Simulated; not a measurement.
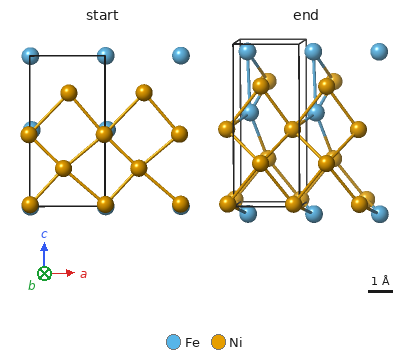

The structure of solid FeNi2 (a generated structure, set up in P1) (coarse preliminary run) before (left) and after (right) a relaxation, at one scale.

The picture is a ball-and-stick view of the cell of the calculation, repeated 2 × 1 × 1 with one cell outlined, seen along the b axis.

Method: DFT PBE, scalar-relativistic, plane waves, PAW. (plane-wave cutoff 420 eV; k-point mesh 8 × 6 × 4; occupations gaussian; smearing width 0.2 eV; collinear spin; cell and atoms relaxed; force threshold 0.025 eV/Å; at most 60 steps)

**Describe what moved and what it gained.**

The run was cut off at its time limit before the relaxation converged, so the last structure is only a point on the way. The largest move relative to the cell is that of a Ni atom, 0.80 Å roughly along −b. Largest moves by element: Ni 0.80 Å, Fe 0.76 Å. The drawn cell changes as follows: a 3.153 → 2.765 Å (−12.3 %), b 4.393 → 4.337 Å (−1.3 %), c 6.306 → 6.816 Å (+8.1 %), α 89.2° → 84.2°, β 89.8° → 90.2°, γ 90.5° → 82.0°; the volume changes by −7.8 %. Some distances before and after: Fe–Ni 3.110 → 2.322 Å, Fe–Ni 2.995 → 2.247 Å, Fe–Ni 3.104 → 2.550 Å, Fe–Fe 3.095 → 2.573 Å. New bonds form: Fe–Fe (3.09 → 2.57 Å), Fe–Ni (2.99 → 2.25 Å), Fe–Ni (3.10 → 2.55 Å), Fe–Ni (3.11 → 2.32 Å). Among the angles between lasting bonds that change: Fe–Ni–Ni 99.5° → 157.3°, Ni–Ni–Ni 174.4° → 125.2°, Ni–Ni–Ni 171.7° → 125.4°. The space group stays P1 (No. 1). The energy falls by 635 meV per atom in 6 geometry steps. Largest force component: 2.7 eV/Å at the start, 1.2 eV/Å at the end. The pressure goes from 6.32 to −3.94 GPa.

Cost: the PBE cell relaxation behind this (6 atoms in its input) was stopped at its time limit after 9.4 min of wall time on 4 threads of Arm Neoverse V1, with a peak memory of 1.1 GiB. The command was `dft run input.yaml --threads 4 --pin off --max-ram 8192MiB --backend cpu --events-out ev --progress --plain --runs-dir out`. The host was shared, so the time is rough. The program was a development build.
